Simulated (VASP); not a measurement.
## Potential calculation of CdF₂

The run: potential calculation of CdF₂ (Fm-3m, 3 atoms in the cell). Method and program: Kohn-Sham DFT of a periodic cell, PBE, VASP PAW PBE potentials, recommended, no spin polarisation (VASP 6.6.1).

The structure was built on a prototype by a generator; it need not be a known phase.

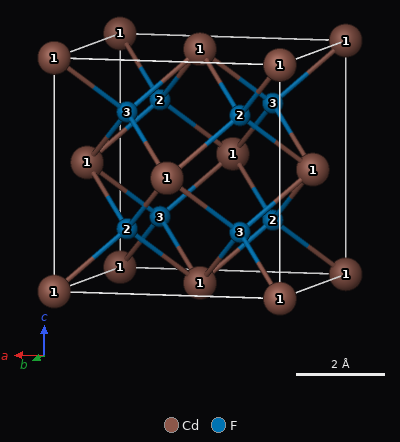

The structure (ball-and-stick view of the cell 4 times as large as that of the calculation, set on its symmetry axes, seen at an oblique angle; atoms are numbered from 1 in the order of the input).

INCAR
```
PREC = Accurate ; ENCUT = 520
EDIFF = 1E-6 ; ISMEAR = 0
SIGMA = 0.02 ; LREAL = False
LASPH = True ; NELM = 100
ALGO = Normal ; ISIF = 2
LWAVE = False ; LCHARG = True
GGA = PE ; LVHAR = True
```

KPOINTS
```
Automatic mesh
0
Gamma
  12 12 12
```

POSCAR
```
CdF2
1.0
    0.0000000000      2.7000000000      2.7000000000
    2.7000000000      0.0000000000      2.7000000000
    2.7000000000      2.7000000000      0.0000000000
Cd F
1 2
Direct
    0.0000000000      0.0000000000      0.0000000000
    0.2500000000      0.2500000000      0.2500000000
    0.7500000000      0.7500000000      0.7500000000
```

Run on 1 thread of Intel Xeon @ 2.50GHz (Skylake/Cascade Lake), 64 GiB of memory available, shared host.

Launched with:
```bash
cat potpaw_PBE.64/Cd/POTCAR potpaw_PBE.64/F/POTCAR > POTCAR
mpirun -np 1 vasp_std > vasp.out
```

OSZICAR
```
N       E                     dE             d eps       ncg     rms          rms(c)
DAV:   1     0.203827684312E+03    0.20383E+03   -0.15988E+04  2504   0.156E+03
DAV:   2    -0.384896612648E+01   -0.20768E+03   -0.20185E+03  2803   0.386E+02
DAV:   3    -0.125409141307E+02   -0.86919E+01   -0.86758E+01  2639   0.888E+01
DAV:   4    -0.125851223489E+02   -0.44208E-01   -0.44201E-01  2836   0.626E+00
DAV:   5    -0.125852874983E+02   -0.16515E-03   -0.16515E-03  2678   0.335E-01    0.102E+01
DAV:   6    -0.108426451345E+02    0.17426E+01   -0.52465E+00  3180   0.443E+01    0.730E+00
DAV:   7    -0.108844625497E+02   -0.41817E-01   -0.86608E-01  2457   0.989E+00    0.422E+00
DAV:   8    -0.108775115190E+02    0.69510E-02   -0.15480E-01  2618   0.405E+00    0.716E-01
DAV:   9    -0.108687315150E+02    0.87800E-02   -0.40550E-02  3094   0.258E+00    0.895E-02
DAV:  10    -0.108692912643E+02   -0.55975E-03   -0.29784E-03  2498   0.694E-01    0.115E-01
DAV:  11    -0.108693750034E+02   -0.83739E-04   -0.13954E-04  2741   0.150E-01    0.385E-02
DAV:  12    -0.108694037866E+02   -0.28783E-04   -0.58296E-05  2499   0.716E-02    0.166E-02
DAV:  13    -0.108694057216E+02   -0.19349E-05   -0.71214E-06  2732   0.237E-02    0.390E-03
DAV:  14    -0.108694054618E+02    0.25979E-06   -0.83486E-07  1887   0.135E-02
   1 F= -.10869405E+02 E0= -.10869405E+02  d E =-.627319E-28
```

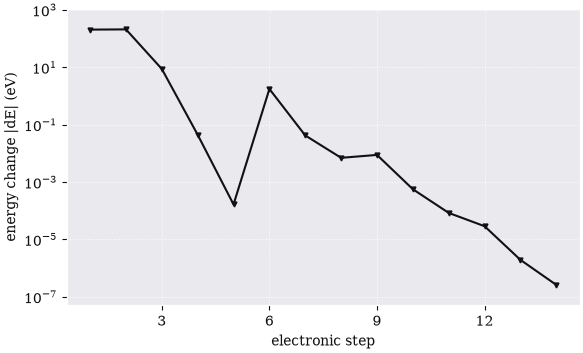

Convergence of the self-consistent field: energy change |dE| against the electronic step. It takes 14 electronic steps. The density is held fixed in the first few steps, and dE rises again when its update begins.

Parts of OUTCAR
```
PREC = Accurate
   ENCUT = 520
   EDIFF = 1E-6
   ISMEAR = 0
   LREAL = False
   LASPH = True
   NELM = 100
   ISIF = 2
   GGA = PE

 ion  position               nearest neighbor table
   1  0.000  0.000  0.000-   2 2.34   3 2.34   3 2.34   3 2.34   3 2.34   2 2.34   2 2.34   2 2.34

   2  0.250  0.250  0.250-   1 2.34   1 2.34   1 2.34   1 2.34
   3  0.750  0.750  0.750-   1 2.34   1 2.34   1 2.34   1 2.34

  LATTYP: Found a face centered cubic cell.
 ALAT       =     5.4000000000

  Lattice vectors:

 A1 = (   0.0000000000,   2.7000000000,   2.7000000000)
 A2 = (   2.7000000000,   0.0000000000,   2.7000000000)
 A3 = (   2.7000000000,   2.7000000000,   0.0000000000)

Analysis of symmetry for initial positions (statically):
=====================================================================
 Subroutine PRICEL returns:
 Original cell was already a primitive cell.

 Routine SETGRP: Setting up the symmetry group for a
 face centered cubic supercell.

 Subroutine GETGRP returns: Found 48 space group operations
 (whereof 48 operations were pure point group operations)
 out of a pool of 48 trial point group operations.

The static configuration has the point symmetry O_h .

Analysis of symmetry for dynamics (positions and initial velocities):
=====================================================================
 Subroutine PRICEL returns:
 Original cell was already a primitive cell.

 Routine SETGRP: Setting up the symmetry group for a
 face centered cubic supercell.

 Subroutine GETGRP returns: Found 48 space group operations
 (whereof 48 operations were pure point group operations)
 out of a pool of 48 trial point group operations.

The dynamic configuration has the point symmetry O_h .

 Subroutine INISYM returns: Found 48 space group operations
 (whereof 48 operations are pure point group operations),
 and found     1 'primitive' translations

----------------------------------------------------------------------------------------

                                     Primitive cell

  volume of cell :      39.3660

  direct lattice vectors                    reciprocal lattice vectors
     0.000000000  2.700000000  2.700000000    -0.185185185  0.185185185  0.185185185
     2.700000000  0.000000000  2.700000000     0.185185185 -0.185185185  0.185185185
     2.700000000  2.700000000  0.000000000     0.185185185  0.185185185 -0.185185185

  length of vectors
     3.818376618  3.818376618  3.818376618     0.320750150  0.320750150  0.320750150

  position of ions in fractional coordinates (direct lattice)
     0.000000000  0.000000000  0.000000000
     0.250000000  0.250000000  0.250000000
     0.750000000  0.750000000  0.750000000

  ion indices of the primitive-cell ions
   primitive index   ion index
                 1           1
                 2           2
                 3           3

----------------------------------------------------------------------------------------

 KPOINTS: Automatic mesh

Automatic generation of k-mesh.
 Grid dimensions read from file:
 generate k-points for:   12   12   12

 Generating k-lattice:

  Cartesian coordinates                     Fractional coordinates (reciprocal lattice)
    -0.015432099  0.015432099  0.015432099     0.083333333  0.000000000  0.000000000
     0.015432099 -0.015432099  0.015432099     0.000000000  0.083333333  0.000000000
     0.015432099  0.015432099 -0.015432099     0.000000000  0.000000000  0.083333333

  Length of vectors
     0.026729179  0.026729179  0.026729179

  Shift w.r.t. Gamma in fractional coordinates (k-lattice)
     0.000000000  0.000000000  0.000000000

 Subroutine IBZKPT returns following result:
 ===========================================

 Found     72 irreducible k-points:

 Following reciprocal coordinates:
            Coordinates               Weight
  0.000000  0.000000  0.000000      1.000000
  0.083333  0.000000  0.000000      8.000000
  0.166667  0.000000  0.000000      8.000000
  0.250000  0.000000  0.000000      8.000000
  0.333333  0.000000  0.000000      8.000000
  0.416667  0.000000  0.000000      8.000000
  0.500000  0.000000  0.000000      4.000000
  0.083333  0.083333  0.000000      6.000000
  0.166667  0.083333  0.000000     24.000000
  0.250000  0.083333  0.000000     24.000000
  0.333333  0.083333  0.000000     24.000000
  0.416667  0.083333  0.000000     24.000000
  0.500000  0.083333  0.000000     24.000000
 -0.416667  0.083333  0.000000     24.000000
 -0.333333  0.083333  0.000000     24.000000
 -0.250000  0.083333  0.000000     24.000000
 -0.166667  0.083333  0.000000     24.000000
 -0.083333  0.083333  0.000000     12.000000
  0.166667  0.166667  0.000000      6.000000
  0.250000  0.166667  0.000000     24.000000
  0.333333  0.166667  0.000000     24.000000
  0.416667  0.166667  0.000000     24.000000
  0.500000  0.166667  0.000000     24.000000
 -0.416667  0.166667  0.000000     24.000000
 [... further k-points ...]
   k-points           NKPTS =     72   k-points in BZ     NKDIM =     72   number of bands    NBANDS=     17
   number of dos      NEDOS =    301   number of ions     NIONS =      3
   total plane-waves  NPLWV =  21952
   dimension x,y,z NGX =    28 NGY =   28 NGZ =   28
   dimension x,y,z NGXF=    56 NGYF=   56 NGZF=   56
   ions per type =               1   2
   NGX,Y,Z   is equivalent  to a cutoff of  12.19, 12.19, 12.19 a.u.
   NGXF,Y,Z  is equivalent  to a cutoff of  24.38, 24.38, 24.38 a.u.
 SYSTEM =  unknown system
   PREC   = accura    normal or accurate (medium, high low for compatibility)
   ISTART =      0    job   : 0-new  1-cont  2-samecut
   ICHARG =      2    charge: 1-file 2-atom 10-const
   ISPIN  =      1    spin polarized calculation?
   LNONCOLLINEAR =      F non collinear calculations
   LSORBIT =      F    spin-orbit coupling
   LASPH  =      T    aspherical Exc in radial PAW
   ENCUT  =  520.0 eV  38.22 Ry    6.18 a.u.   7.10  7.10  7.10*2*pi/ulx,y,z
   NELM   =    100;   NELMIN=  2; NELMDL= -5     # of ELM steps
   EDIFF  = 0.1E-05   stopping-criterion for ELM
   LREAL  =      F    real-space projection
   EDIFFG = 0.1E-04   stopping-criterion for IOM
   NSW    =      0    number of steps for IOM
   IBRION =     -1    ionic relax: 0-MD 1-quasi-New 2-CG
   NFREE  =      0    steps in history (QN), initial steepest desc. (CG)
   ISIF   =      2    stress and relaxation
   ISYM   =      2    0-nonsym 1-usesym 2-fastsym
   POTIM  = 0.5000    time-step for ionic-motion
   TEBEG  =    0.0;   TEEND  =   0.0 temperature during run
   PSTRESS=    0.0 pullay stress
   NELECT =      26.0000    total number of electrons
   NUPDOWN=      -1.0000    fix difference up-down
   EMIN   =  10.00;   EMAX   =-10.00  energy-range for DOS
   EFERMI =   0.00;   METHOD = LEGACY
   ISMEAR =     0;   SIGMA  =   0.02  broadening in eV -4-tet -1-fermi 0-gaus
   EFERMI_NEDOS =   21; number of points for ismear=-14 and -15
   IALGO  =     38    algorithm
   IMIX   =      4    mixing-type and parameters
     AMIX     =   0.40;   BMIX     =  1.00
     AMIX_MAG =   1.60;   BMIX_MAG =  1.00
  volume/ion in A,a.u.               =      13.12        88.55
  Fermi-wavevector in a.u.,A,eV,Ry     =   1.425691  2.694166 27.655145  2.032596
  Thomas-Fermi vector in A             =   2.546048
   LORBIT       =      0    0 simple, 1 ext, 2 COOP (PROOUT), +10 PAW based schemes
   GGA     = PE    functional components
   LHFCALC =     F    Hartree Fock is set to
   AEXX    =    0.0000 exact exchange contribution
   IVDW    =     0    specifies the selected vdW correction
   LEPSILON=     F    determine dielectric tensor
   LRPA    =     F    only Hartree local field effects (RPA)
 non-spin polarized calculation
 Gauss-broadening in eV      SIGMA  =   0.02
  energy-cutoff  :      520.00
  volume of cell :       39.37
 maximum number of plane-waves:      1074
   NGX = 15   NGY = 15   NGZ = 15

 number of electron      25.9999985 magnetization

 Free energy of the ion-electron system (eV)
  ---------------------------------------------------
  ext. energy  EPLUGINS =         0.00000000
  ---------------------------------------------------
  free energy    TOTEN  =       -10.86940546 eV

  energy without entropy =      -10.86940546  energy(sigma->0) =      -10.86940546

 E-fermi :  -1.2137     XC(G=0): -10.3759     alpha+bet : -7.0152

 val. band max:       -1.3617508841   @ k =  -0.2500   0.5000   0.2500
 cond. band min:       1.6826086684   @ k =   0.0000   0.0000   0.0000
 fundamental gap:      3.0443595524
 Fermi energy:        -1.2137085455

 k-point     1 :       0.0000    0.0000    0.0000
  band No.  band energies     occupation
      1     -22.1298      2.00000
      2     -21.0436      2.00000
      3      -6.9568      2.00000
      4      -6.9568      2.00000
      5      -6.9568      2.00000
      6      -5.7783      2.00000
      7      -5.7783      2.00000
      8      -2.3157      2.00000
      9      -2.3157      2.00000
     10      -2.3157      2.00000
     11      -1.8693      2.00000
     12      -1.8693      2.00000
     13      -1.8693      2.00000
     14       1.6826      0.00000
     15      11.3100      0.00000
     16      11.3100      0.00000
     17      11.3100      0.00000

 k-point     2 :       0.0833    0.0000    0.0000
  band No.  band energies     occupation
      1     -22.1075      2.00000
      2     -21.0628      2.00000
      3      -6.9302      2.00000
      4      -6.9302      2.00000
      5      -6.8833      2.00000
      6      -5.7868      2.00000
      7      -5.7868      2.00000
      8      -2.5621      2.00000
      9      -2.3641      2.00000
     10      -2.3641      2.00000
     11      -1.8943      2.00000
     12      -1.8629      2.00000
     13      -1.8629      2.00000
     14       1.9534      0.00000
     15      10.9517      0.00000
     16      11.4126      0.00000
     17      11.4126      0.00000

 k-point     3 :       0.1667    0.0000    0.0000
  band No.  band energies     occupation
      1     -22.0449      2.00000
      2     -21.1186      2.00000
      3      -6.8585      2.00000
      4      -6.8585      2.00000
      5      -6.6732      2.00000
      6      -5.8041      2.00000
      7      -5.8041      2.00000
      8      -3.0410      2.00000
      9      -2.5022      2.00000
     10      -2.5022      2.00000
     11      -2.0993      2.00000
     12      -1.8439      2.00000
     13      -1.8439      2.00000
     14       2.6467      0.00000
     15      10.2058      0.00000
     16      11.7020      0.00000
     17      11.7020      0.00000

 k-point     4 :       0.2500    0.0000    0.0000
  band No.  band energies     occupation
      1     -21.9486      2.00000
      2     -21.2049      2.00000
      3      -6.7656      2.00000
      4      -6.7656      2.00000
      5      -6.3571      2.00000
      6      -5.8092      2.00000
      7      -5.8092      2.00000
      8      -3.5198      2.00000
      9      -2.7050      2.00000
     10      -2.7050      2.00000
     11      -2.4803      2.00000
     12      -1.8167      2.00000
     13      -1.8167      2.00000
     14       3.5562      0.00000
     15       9.4245      0.00000
     16      12.1216      0.00000
     17      12.1216      0.00000

 k-point     5 :       0.3333    0.0000    0.0000
  band No.  band energies     occupation
      1     -21.8299      2.00000
      2     -21.3112      2.00000
      3      -6.6848      2.00000
      4      -6.6848      2.00000
      5      -5.9893      2.00000
      6      -5.7826      2.00000
      7      -5.7826      2.00000
      8      -3.8891      2.00000
      9      -2.9466      2.00000
     10      -2.9267      2.00000
     11      -2.9267      2.00000
     12      -1.7894      2.00000
     13      -1.7894      2.00000
     14       4.5160      0.00000
     15       8.7068      0.00000
     16      12.5767      0.00000
     17      12.5767      0.00000

 [... the levels of 18 k-points are left out ...]

 k-point    24 :      -0.4167    0.1667    0.0000
  band No.  band energies     occupation
      1     -21.5990      2.00000
      2     -21.5157      2.00000
      3      -6.5605      2.00000
      4      -6.4857      2.00000
      5      -5.7892      2.00000
      6      -5.7634      2.00000
      7      -5.5917      2.00000
      8      -4.5133      2.00000
      9      -3.4388      2.00000
     10      -3.3156      2.00000
     11      -2.9051      2.00000
     12      -1.7583      2.00000
     13      -1.7126      2.00000
     14       5.9470      0.00000
     15       8.2303      0.00000
     16      11.8679      0.00000
     17      13.1270      0.00000

 [... further k-points ...]

------------------------ aborting loop because EDIFF is reached ----------------------------------------

  FORCE on cell =-STRESS in cart. coord.  units (eV):
  Direction    XX          YY          ZZ          XY          YZ          ZX
  --------------------------------------------------------------------------------------
  -------------------------------------------------------------------------------------
  Total        1.3256337      1.3256337      1.3256337     -0.0000000      0.0000000      0.0000000
  in kB       53.9526547     53.9526547     53.9526547     -0.0000000      0.0000000      0.0000000
  external PRESSURE =      53.9526547 kB  Pullay stress =       0.0000000 kB

 VOLUME and BASIS-vectors are now :
 -----------------------------------------------------------------------------
  energy-cutoff  :      520.00
  volume of cell :       39.37
      direct lattice vectors                 reciprocal lattice vectors
     0.000000000  2.700000000  2.700000000    -0.185185185  0.185185185  0.185185185
     2.700000000  0.000000000  2.700000000     0.185185185 -0.185185185  0.185185185
     2.700000000  2.700000000  0.000000000     0.185185185  0.185185185 -0.185185185

 POSITION                                       TOTAL-FORCE (eV/Angst)
 -----------------------------------------------------------------------------------
      0.00000      0.00000      0.00000         0.000000      0.000000      0.000000
      1.35000      1.35000      1.35000        -0.000000     -0.000000     -0.000000
      4.05000      4.05000      4.05000         0.000000      0.000000      0.000000
 -----------------------------------------------------------------------------------
    total drift:                                0.000000      0.000000      0.000000

  FREE ENERGIE OF THE ION-ELECTRON SYSTEM (eV)
  ---------------------------------------------------
  free  energy   TOTEN  =       -10.8694054618 eV

  energy  without entropy=      -10.8694054618  energy(sigma->0) =      -10.86940546
```

CONTCAR
```
CdF2
   1.00000000000000
     0.0000000000000000    2.7000000000000002    2.7000000000000002
     2.7000000000000002    0.0000000000000000    2.7000000000000002
     2.7000000000000002    2.7000000000000002    0.0000000000000000
  Cd              F
     1     2
Direct
     0.0000000000000000    0.0000000000000000    0.0000000000000000
     0.2500000000000000    0.2500000000000000    0.2500000000000000
     0.7500000000000000    0.7500000000000000    0.7500000000000000

  0.00000000E+00  0.00000000E+00  0.00000000E+00
  0.00000000E+00  0.00000000E+00  0.00000000E+00
  0.00000000E+00  0.00000000E+00  0.00000000E+00
```

Key numbers

| quantity | value |
| --- | --- |
| outcome | converged |
| space group (tolerance 0.01 Å) | Fm-3m (225) |
| electrons treated | 26 |
| free energy | −10.8694 eV |
| Fermi energy of the self-consistent step | −1.214 eV |
| gap on the k-point mesh | 3.04 eV |
| pressure | 5.40 GPa |
| largest force (length of the vector) | under 0.001 eV/Å |
| wall time | 37 s |
| peak memory | 0.18 GiB |

Notes

The cell is under a pressure of 5.4 GPa at this level, so it is not at its equilibrium volume.
